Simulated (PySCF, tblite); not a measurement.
**C6H13GaN2: geometry, infrared bands and NMR shifts**

What infrared bands and NMR shifts should C6H13GaN2 (`C=[C](C#N)[GaH2-][N+](C)(C)C`) show?

Programs: tblite 0.8.0 and PySCF 2.14.0, with density-fitted response routines of our own. Each step states its level of theory. These are calculated values for one molecule in the gas phase, unless marked as measured. Atoms are numbered from 0 throughout.

**1. Starting geometry**

22 atoms, charge 0, multiplicity 1; geometry from: force field or distance geometry start.

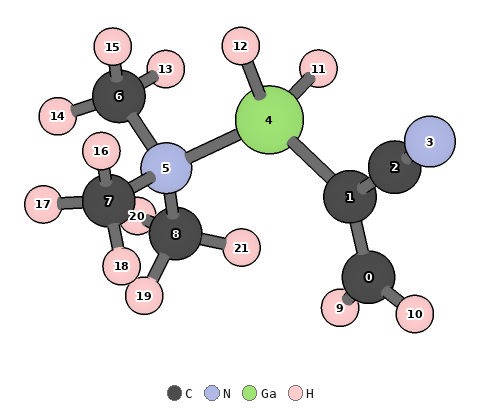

As it starts; carbon dark grey, nitrogen light blue, gallium green, hydrogen pink, atoms numbered; sticks join atoms by distance.

**2. Geometry optimisation with GFN2-xTB**

What the job is given:

```
{"job": {"kind": "relax", "xc": "GFN2-xTB", "basis": "xTB"}, "charge": 0, "multiplicity": 1}
C      2.700000    -0.770900     0.458500
C      2.276300     0.238500    -0.312900
C      3.257300     1.273200    -0.595300
N      4.031500     2.132200    -0.835400
Ga     0.493900     0.411700    -1.044300
N     -0.944200    -0.069400     0.066100
C     -2.152800     0.146800    -0.740600
C     -1.119900     0.783500     1.231500
C     -0.970700    -1.437400     0.500000
H      2.088800    -1.593900     0.756900
H      3.730700    -0.742500     0.813300
H      0.407000    -0.397400    -2.443700
H      0.255300     1.976500    -1.432400
H     -1.972400    -0.463000    -1.665900
H     -3.071600    -0.128100    -0.215700
H     -2.112900     1.196500    -1.070900
H     -1.101400     1.827300     0.905000
H     -2.193600     0.592200     1.552300
H     -0.518900     0.520300     2.097700
H     -0.965500    -1.481000     1.632800
H     -1.955500    -1.922100     0.223200
H     -0.171800    -2.073600     0.119000
```

Launch:

```
$ OMP_NUM_THREADS=1 python probes_run.py task.json out
```

This one command runs all jobs of the session in turn.

Standard output:

```text
step      E/eV     max force
  0    -718.34194    3.811
  1    -718.54951    9.644
  2    -718.87681    2.612
  3    -719.03027    1.154
  4    -719.11569    0.523
  5    -719.18890    0.829
  6    -719.22015    0.455
  7    -719.24170    0.313
  8    -719.26033    0.450
  9    -719.27696    0.487
 10    -719.28712    0.255
 11    -719.29358    0.247
 12    -719.30010    0.227
 13    -719.30646    0.277
 14    -719.31165    0.295
 15    -719.31686    0.291
 16    -719.32254    0.186
 17    -719.32696    0.173
 18    -719.32997    0.119
 19    -719.33255    0.159
 20    -719.33582    0.191
 21    -719.34019    0.253
 22    -719.34540    0.222
 23    -719.35127    0.231
 24    -719.35790    0.237
 25    -719.36449    0.278
 26    -719.36994    0.235
 27    -719.37412    0.135
 28    -719.37770    0.142
 29    -719.38161    0.186
 30    -719.38606    0.227
 31    -719.39081    0.182
 32    -719.39637    0.208
 33    -719.40386    0.329
 34    -719.41336    0.424
 35    -719.42162    0.255
 36    -719.41978    0.593
 37    -719.43522    0.157
 38    -719.43929    0.133
 39    -719.44992    0.240
 40    -719.45372    0.217
 41    -719.45974    0.185
 42    -719.46258    0.137
 43    -719.46477    0.148
 44    -719.46609    0.124
 45    -719.46796    0.132
 46    -719.47034    0.104
 47    -719.47241    0.103
 48    -719.47392    0.085
 49    -719.47511    0.096
 50    -719.47623    0.069
 51    -719.47719    0.074
 52    -719.47786    0.057
 53    -719.47852    0.066
 54    -719.47921    0.078
 55    -719.48001    0.078
 56    -719.48071    0.062
 57    -719.48151    0.059
 58    -719.48229    0.094
 59    -719.48314    0.101
 60    -719.48384    0.070
 61    -719.48427    0.039
 62    -719.48455    0.034
 63    -719.48483    0.049
 64    -719.48514    0.048
 65    -719.48542    0.032
 66    -719.48562    0.034
 67    -719.48581    0.032
 68    -719.48607    0.044
 69    -719.48644    0.044
 70    -719.48683    0.032
 71    -719.48708    0.032
 72    -719.48724    0.031
 73    -719.48736    0.029
 74    -719.48753    0.026
 75    -719.48774    0.032
 76    -719.48801    0.036
 77    -719.48834    0.044
 78    -719.48875    0.046
 79    -719.48925    0.043
 80    -719.48969    0.048
 81    -719.49000    0.040
 82    -719.49029    0.041
 83    -719.49065    0.047
 84    -719.49109    0.045
 85    -719.49157    0.058
 86    -719.49204    0.053
 87    -719.49250    0.060
 88    -719.49296    0.054
 89    -719.49348    0.053
 90    -719.49400    0.053
 91    -719.49436    0.037
 92    -719.49470    0.056
 93    -719.49507    0.062
 94    -719.49547    0.061
 95    -719.49594    0.060
 96    -719.49632    0.051
 97    -719.49710    0.074
 98    -719.49849    0.106
 99    -719.50101    0.152
100    -719.50429    0.185
101    -719.50298    0.761
102    -719.51133    0.394
103    -719.51401    0.172
104    -719.51657    0.283
105    -719.51915    0.292
106    -719.52111    0.081
107    -719.52197    0.171
108    -719.52267    0.080
109    -719.52388    0.140
110    -719.52546    0.130
111    -719.52815    0.135
112    -719.53188    0.586
113    -719.53439    0.226
114    -719.53902    0.143
115    -719.54319    0.519
116    -719.54636    0.205
117    -719.55095    0.134
118    -719.55569    0.434
119    -719.55731    0.121
120    -719.55911    0.105
121    -719.56203    0.294
122    -719.56389    0.121
123    -719.56644    0.078
124    -719.56814    0.091
125    -719.56964    0.086
126    -719.57103    0.119
127    -719.57250    0.086
128    -719.57349    0.176
129    -719.57447    0.104
130    -719.57519    0.054
131    -719.57626    0.068
132    -719.57707    0.059
133    -719.57816    0.074
134    -719.57911    0.083
135    -719.58015    0.078
136    -719.58135    0.097
137    -719.58272    0.097
138    -719.58400    0.138
139    -719.58508    0.062
140    -719.58599    0.139
141    -719.58690    0.068
142    -719.58795    0.083
143    -719.58907    0.089
144    -719.59048    0.126
145    -719.59242    0.124
146    -719.59427    0.238
147    -719.59627    0.153
148    -719.59761    0.115
149    -719.59908    0.106
150    -719.60032    0.096
151    -719.60211    0.072
152    -719.60315    0.091
153    -719.60379    0.065
154    -719.60461    0.086
155    -719.60552    0.055
156    -719.60649    0.060
157    -719.60722    0.056
158    -719.60767    0.045
159    -719.60798    0.038
160    -719.60825    0.030
161    -719.60849    0.031
162    -719.60876    0.038
163    -719.60910    0.045
164    -719.60952    0.047
165    -719.60994    0.037
166    -719.61030    0.034
167    -719.61065    0.041
168    -719.61110    0.050
169    -719.61168    0.061
170    -719.61234    0.072
171    -719.61299    0.078
172    -719.61367    0.064
173    -719.61444    0.091
174    -719.61538    0.096
175    -719.61632    0.111
176    -719.61725    0.094
177    -719.61806    0.088
178    -719.61904    0.063
179    -719.61986    0.104
180    -719.62042    0.112
181    -719.62102    0.129
182    -719.62173    0.083
183    -719.62251    0.075
184    -719.62307    0.051
185    -719.62348    0.106
186    -719.62391    0.109
187    -719.62443    0.141
188    -719.62521    0.113
189    -719.62612    0.105
190    -719.62706    0.058
191    -719.62770    0.050
192    -719.62815    0.046
193    -719.62846    0.042
194    -719.62876    0.030
195    -719.62905    0.031
196    -719.62934    0.031
197    -719.62961    0.034
198    -719.62989    0.035
199    -719.63019    0.034
200    -719.63054    0.073
201    -719.63096    0.050
202    -719.63144    0.053
203    -719.63198    0.044
204    -719.63250    0.044
205    -719.63293    0.062
206    -719.63340    0.049
207    -719.63382    0.063
208    -719.63422    0.034
209    -719.63457    0.055
210    -719.63499    0.042
211    -719.63535    0.072
212    -719.63573    0.044
213    -719.63608    0.070
214    -719.63653    0.074
215    -719.63696    0.062
216    -719.63739    0.072
217    -719.63772    0.063
218    -719.63811    0.074
219    -719.63856    0.093
220    -719.63914    0.061
221    -719.63969    0.051
222    -719.64031    0.058
223    -719.64094    0.069
224    -719.64180    0.064
225    -719.64259    0.115
226    -719.64340    0.089
227    -719.64413    0.110
228    -719.64498    0.070
229    -719.64583    0.068
230    -719.64672    0.094
231    -719.64735    0.062
232    -719.64808    0.126
233    -719.64862    0.058
234    -719.64919    0.103
235    -719.64984    0.133
236    -719.65070    0.089
237    -719.65135    0.156
238    -719.65249    0.127
239    -719.65397    0.197
240    -719.65578    0.095
241    -719.65401    0.525
242    -719.65766    0.068
243    -719.65828    0.061
244    -719.65924    0.098
245    -719.65970    0.105
246    -719.65999    0.038
247    -719.66027    0.021
248    -719.66039    0.033
249    -719.66047    0.020
250    -719.66056    0.039
251    -719.66061    0.017
252    -719.66066    0.014
253    -719.66070    0.013
254    -719.66072    0.010
255    -719.66075    0.015
256    -719.66079    0.018
257    -719.66083    0.016
258    -719.66086    0.010
259    -719.66088    0.007
```

Relaxation path: (not every step is listed)

```
step  energy from step 0 (eV)  largest force (eV/Å)
   0                   0.0000                3.8109
   1                  -0.2076                9.6443
   2                  -0.5349                2.6117
   3                  -0.6883                1.1536
   4                  -0.7737                0.5232
   5                  -0.8470                0.8287
   6                  -0.8782                0.4548
   7                  -0.8998                0.3134
   8                  -0.9184                0.4497
  32                  -1.0544                0.2076
  56                  -1.1388                0.0618
  80                  -1.1477                0.0482
 104                  -1.1746                0.2828
 128                  -1.2315                0.1764
 152                  -1.2612                0.0906
 176                  -1.2753                0.0944
 200                  -1.2886                0.0733
 224                  -1.2999                0.0638
 248                  -1.3184                0.0334
 254                  -1.3188                0.0103
 255                  -1.3188                0.0150
 256                  -1.3188                0.0176
 257                  -1.3189                0.0162
 258                  -1.3189                0.0105
 259                  -1.3189                0.0066
```

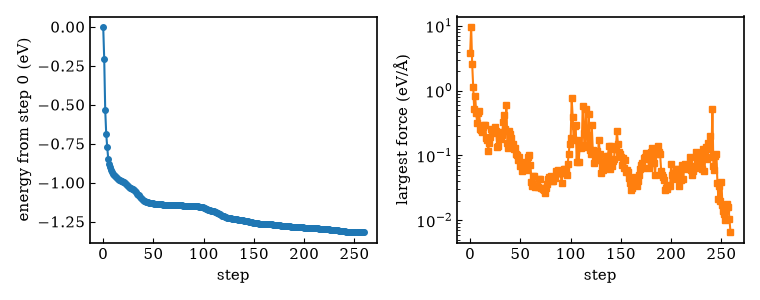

Energy and force, step by step.

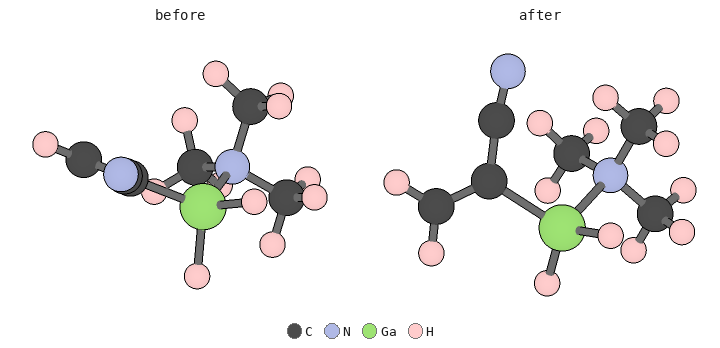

The geometry before (left) and after (right).

Close pairs (by a distance rule), those that changed most:

| bond | before (Å) | after (Å) | change (Å) |
| --- | --- | --- | --- |
| Ga4–N5 | 1.880 | 2.123 | +0.244 |
| C1–Ga4 | 1.934 | 2.027 | +0.093 |
| Ga4–H12 | 1.630 | 1.556 | -0.074 |
| Ga4–H11 | 1.619 | 1.558 | -0.061 |
| C1–C2 | 1.454 | 1.404 | -0.050 |
| C8–H19 | 1.134 | 1.091 | -0.042 |
| C7–H17 | 1.137 | 1.095 | -0.042 |
| C8–H20 | 1.132 | 1.095 | -0.037 |

The final coordinates are the input of the step that follows.

**3. Vibrational analysis with GFN2-xTB**

What the job is given:

```
{"job": {"kind": "ir", "xc": "GFN2-xTB", "basis": "xTB"}, "charge": 0, "multiplicity": 1}
C      3.291333    -0.925376    -0.413551
C      2.274578    -0.127608    -0.063096
C      2.264310     0.545433     1.168524
N      2.111211     1.106276     2.163697
Ga     0.670587     0.151886    -1.271160
N     -1.029255     0.114701     0.000295
C     -2.187501    -0.007876    -0.879409
C     -1.126791     1.351278     0.770400
C     -0.955988    -1.035217     0.893696
H      3.269327    -1.451062    -1.360584
H      4.165520    -1.079979     0.207667
H      0.427579    -1.077171    -2.196915
H      0.446564     1.552979    -1.910106
H     -2.109516    -0.935648    -1.449781
H     -3.124445    -0.006541    -0.312526
H     -2.188732     0.826825    -1.584462
H     -1.133620     2.198517     0.081834
H     -2.038706     1.370379     1.376280
H     -0.257999     1.445127     1.423819
H     -0.116283    -0.908339     1.578936
H     -1.876398    -1.152101     1.475621
H     -0.786186    -1.937098     0.299972
```

Standard output:

```text
mode    cm-1     km/mol
  1      26.9      6.56
  2      51.7      0.57
  3      80.2      9.14
  4      96.6      1.36
  5     149.8      0.34
  6     162.7      1.39
  7     186.4      1.81
  8     196.6      7.57
  9     212.1      8.37
 10     222.2      3.38
 11     266.6      0.43
 12     273.0      0.36
 13     351.5     10.74
 14     380.8     25.08
 15     413.2     14.36
 16     427.7      5.22
 17     444.8    104.61
 18     483.6     35.88
 19     505.3     19.61
 20     574.8     14.20
 21     618.7    363.29
 22     714.9    404.52
 23     727.4     19.82
 24     874.1     32.16
 25     905.7     23.85
 26     927.0     13.50
 27    1024.1      0.09
 28    1035.3      8.42
 29    1037.4      9.99
 30    1078.0      5.63
 31    1084.6      8.93
 32    1133.1     28.42
 33    1223.3     10.22
 34    1251.2      3.14
 35    1256.8      5.86
 36    1399.7      3.11
 37    1405.9      3.03
 38    1409.3      6.03
 39    1428.7      2.76
 40    1457.4      0.90
 41    1462.3      3.06
 42    1463.9      1.19
 43    1474.1     13.82
 44    1477.9     12.44
 45    1484.1     29.27
 46    1608.0     28.77
 47    1651.5    166.23
 48    1702.9    582.66
 49    2315.9    257.81
 50    2940.1     11.41
 51    2941.9     15.46
 52    2947.0     96.85
 53    2971.2     12.63
 54    2975.5      9.40
 55    2985.4     17.25
 56    2987.7     18.28
 57    2997.9      7.64
 58    3004.0      4.61
 59    3019.7     26.72
 60    3042.7     38.79
```

Hardware: 1 thread of Arm Neoverse N1, shared host.

Which atoms move in the most intense modes:

| cm⁻¹ | km/mol | atoms |
| --- | --- | --- |
| 445 | 104.6 | H11 22 %, H12 19 %, C1 11 % |
| 619 | 363.3 | H12 53 %, H11 33 % |
| 715 | 404.5 | H11 51 %, H12 42 % |
| 1652 | 166.2 | H11 54 %, H12 40 % |
| 1703 | 582.7 | H12 57 %, H11 41 % |
| 2316 | 257.8 | C2 60 %, N3 39 % |
| 2947 | 96.8 | H17 61 %, H20 21 %, H14 12 % |
| 3043 | 38.8 | H10 51 %, H9 39 % |

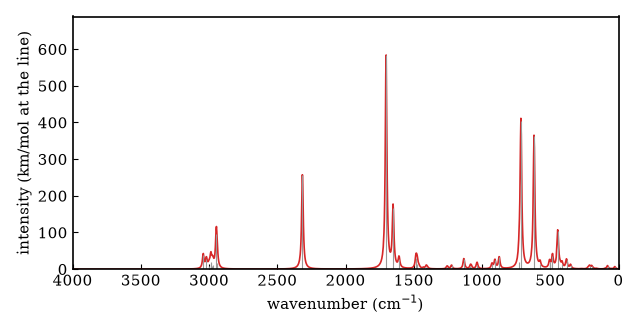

The infrared spectrum from these modes, unscaled. Lines are broadened to a width of 14 cm⁻¹ (Lorentzian).

**4. Nuclear shieldings: PBE0/pcSseg-1**

The job, as its differences from that of step 3:

```diff
@@ -1,2 +1,2 @@
-{"job": {"kind": "ir", "xc": "GFN2-xTB", "basis": "xTB"}, "charge": 0, "multiplicity": 1}
+{"job": {"kind": "nmr", "xc": "PBE0", "basis": "pcSseg-1"}, "charge": 0, "multiplicity": 1}
 C      3.291333    -0.925376    -0.413551
```

Method: GIAO PBE0/pcSseg-1 NMR shielding, non-relativistic, gas phase.

Standard output:

```text
coarse grid: 80872 points
cycle   1  E = -2269.7658845922  dE =  3.374e-01  |g| = 1.002e+00  |ddm| = 4.236e+00
cycle   2  E = -2269.6567712419  dE =  1.091e-01  |g| = 1.266e+00  |ddm| = 1.342e+00
cycle   3  E = -2269.8404888178  dE = -1.837e-01  |g| = 3.450e-01  |ddm| = 9.710e-01
cycle   4  E = -2269.8651706982  dE = -2.468e-02  |g| = 9.638e-02  |ddm| = 2.899e-01
cycle   5  E = -2269.8667659060  dE = -1.595e-03  |g| = 1.455e-02  |ddm| = 7.545e-02
cycle   6  E = -2269.8668088268  dE = -4.292e-05  |g| = 4.287e-03  |ddm| = 1.625e-02
cycle   7  E = -2269.8668126768  dE = -3.850e-06  |g| = 1.873e-03  |ddm| = 4.880e-03
final grid: 172360 points
cycle   8  E = -2269.8668012103  dE =  9.626e-07  |g| = 2.962e-03  |ddm| = 6.225e-03
cycle   9  E = -2269.8667973240  dE =  3.886e-06  |g| = 4.992e-03  |ddm| = 6.235e-03
cycle  10  E = -2269.8668032591  dE = -5.935e-06  |g| = 2.980e-04  |ddm| = 3.951e-03
cycle  11  E = -2269.8668032790  dE = -1.992e-08  |g| = 5.912e-05  |ddm| = 2.433e-04
cycle  12  E = -2269.8668032799  dE = -8.431e-10  |g| = 7.858e-06  |ddm| = 6.870e-05
converged SCF energy = -2269.8668032799

GIAO shielding tensors (ppm)
atom      isotropic    diamagn.    paramagn.     s11        s22        s33       span
  0 C       31.406     249.817    -218.410   -103.096     36.971    160.344    263.440
  1 C       48.988     266.466    -217.478    -74.313     45.368    175.908    250.221
  2 C       57.495     262.907    -205.412    -68.407    -51.377    292.268    360.675
  3 N      -54.212     342.115    -396.327   -174.746   -163.241    175.350    350.096
  4 Ga    1453.551    2641.622   -1188.072   1358.366   1462.489   1539.796    181.430
  5 N      223.502     323.259     -99.757    209.008    227.021    234.478     25.470
  6 C      136.190     249.069    -112.879    107.922    115.548    185.101     77.179
  7 C      137.380     251.642    -114.262    112.957    116.937    182.245     69.288
  8 C      138.406     252.072    -113.667    114.458    116.811    183.948     69.490
  9 H       25.091      30.938      -5.846     20.781     23.803     30.691      9.910
 10 H       24.587      27.794      -3.206     19.848     24.143     29.771      9.924
 11 H       27.362      32.624      -5.262     20.872     23.824     37.391     16.520
 12 H       27.291      31.863      -4.572     20.737     23.905     37.231     16.493
 13 H       28.934      31.272      -2.338     24.306     27.176     35.319     11.012
 14 H       29.714      30.454      -0.741     26.063     26.782     36.296     10.233
 15 H       28.832      31.082      -2.250     24.289     27.044     35.163     10.875
 16 H       28.871      32.690      -3.819     24.644     26.886     35.084     10.441
 17 H       29.701      32.046      -2.346     26.075     26.926     36.101     10.027
 18 H       27.512      34.461      -6.948     21.446     27.134     33.957     12.510
 19 H       28.513      34.607      -6.094     23.380     28.117     34.041     10.660
 20 H       29.611      32.345      -2.734     25.886     26.805     36.144     10.258
 21 H       28.967      33.218      -4.252     24.534     27.255     35.111     10.578
```

Wall time 1.9 min (1 thread of Arm Neoverse N1, shared host); peak memory 1.1 GiB.

Shifts follow as δ = σ(reference) − σ, with reference shieldings (ppm) from runs at the same level and on the same kind of geometry: 1H TMS 31.72, 13C TMS 186.9, 15N NH3 267.7. The references are single molecules in the gas phase, so shifts against H2O, NH3, PH3, H3PO4 or CFCl3 are not on the usual liquid scales and can be off by tens of ppm. Atoms listed in one row are averaged.

```csv
atoms,environment,σ (ppm),δ (ppm)
C0,terminal =CH2 carbon,31.4,155.5
C1,fully substituted alkene carbon,49.0,137.9
C2,nitrile carbon,57.5,129.4
"C6, C7, C8",methyl carbon bonded to N,137.3,49.6
H10,hydrogen on a terminal =CH2 carbon,24.59,7.13
H9,hydrogen on a terminal =CH2 carbon,25.09,6.63
"H11, H12","hydrogen on a Ga bonded to C, N",27.33,4.39
"H13, H14, H15, H16, H17 and 4 more",hydrogen on a methyl carbon bonded to N,28.96,2.76
N3,nitrile nitrogen,-54.2,321.9
N5,donor nitrogen of a Lewis adduct,223.5,44.2
Ga4,"Ga bonded to C, N, 2 H",1454,–
```

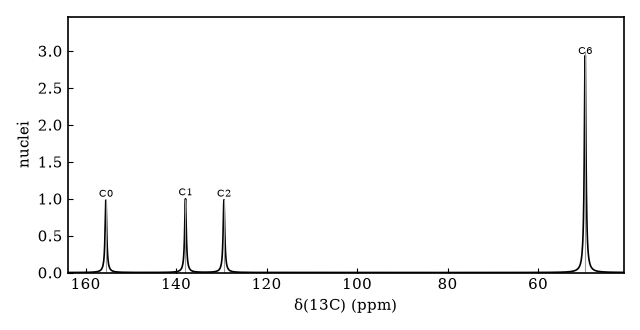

13C lines at the computed shifts, without couplings. Lines are broadened to a width of 0.42 ppm (Lorentzian).

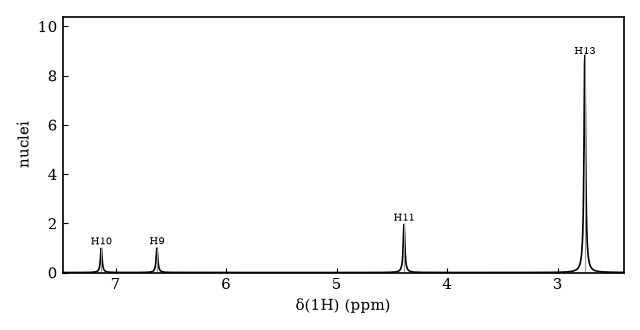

1H lines at the computed shifts, without couplings. Lines are broadened to a width of 0.02 ppm (Lorentzian).

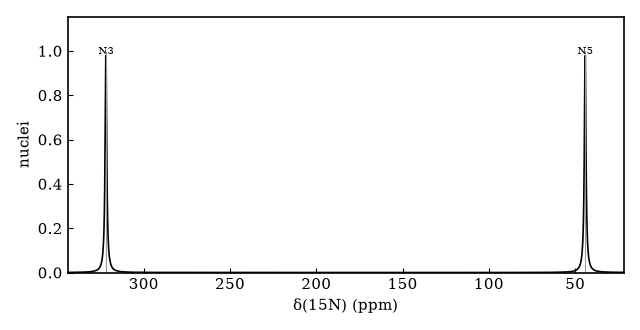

15N lines at the computed shifts, without couplings. Lines are broadened to a width of 1 ppm (Lorentzian).

Charges from the same density, by scheme (e):

```
     atoms  Mulliken    IAO  Hirshfeld  ESP fit
        C0     -0.07  -0.24      -0.07    -0.30
        C1     -0.62  -0.30      -0.11    -0.30
        C2      0.17   0.14       0.07     0.45
        N3     -0.31  -0.30      -0.24    -0.52
       Ga4      0.62   0.40       0.29     0.52
        N5     -0.79  -0.15      -0.01     0.06
C6, C7, C8     -0.11  -0.31      -0.06    -0.42
```

Hirshfeld charges:

C0 -0.07; C1 -0.11; C2 0.07; N3 -0.24; Ga4 0.29; N5 -0.01; C6 -0.06; C7 -0.06; C8 -0.06; H9 0.05; H10 0.05; H11 -0.16; H12 -0.16; H13 0.05; H14 0.05; H15 0.06; H16 0.05; H17 0.05; H18 0.05; H19 0.05; H20 0.05; H21 0.05

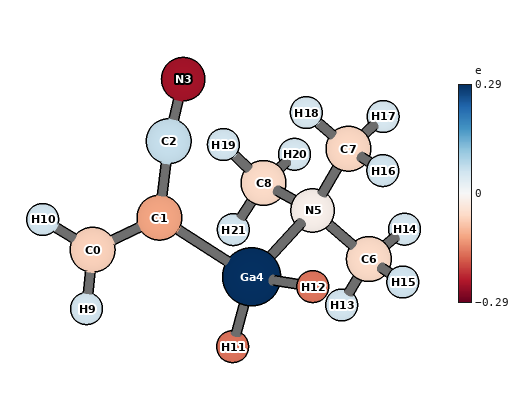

Hirshfeld charges, as colours on the atoms.

Mayer bond orders: C0–C1 1.94, C1–C2 1.06, C2–N3 2.91, C1–Ga4 0.58, Ga4–N5 0.30, N5–C6 0.91, N5–C7 0.91, N5–C8 0.91.

**5. Results**

| quantity | value |
| --- | --- |
| strongest single infrared mode (GFN2-xTB) | 1703 cm⁻¹, 583 km/mol |
| zero-point energy (GFN2-xTB) | 107.2 kcal/mol |
| 13C shifts against TMS (PBE0/pcSseg-1, means over atoms taken as alike) | 155.5, 137.9, 129.4, 49.6 ppm |
| 1H shifts against TMS (PBE0/pcSseg-1, means over atoms taken as alike) | 7.13, 6.63, 4.39, 2.76 ppm |
| 15N shifts against NH3 (PBE0/pcSseg-1) | 321.9, 44.2 ppm |
| shieldings of Ga (PBE0/pcSseg-1) | Ga4 1453.6 ppm |

The optimisation took 259 steps and gained 1.319 eV; among the close pairs (by a distance rule), Ga4–N5 changed most, from 1.880 to 2.123 Å. No mode is imaginary among the 60: a minimum at this level. The strongest single mode, at 1703 cm⁻¹, moves mainly H12 and H11. GFN2-xTB is a fitted tight-binding method: band positions and strengths are rough. Its intensities can rank the bands wrongly. The most deshielded carbon is C0 (terminal =CH2 carbon), at 155.5 ppm: as expected for a trigonal carbon in a double bond. Spin-orbit coupling is left out, which matters for shieldings and couplings at and beside the heavy atoms.
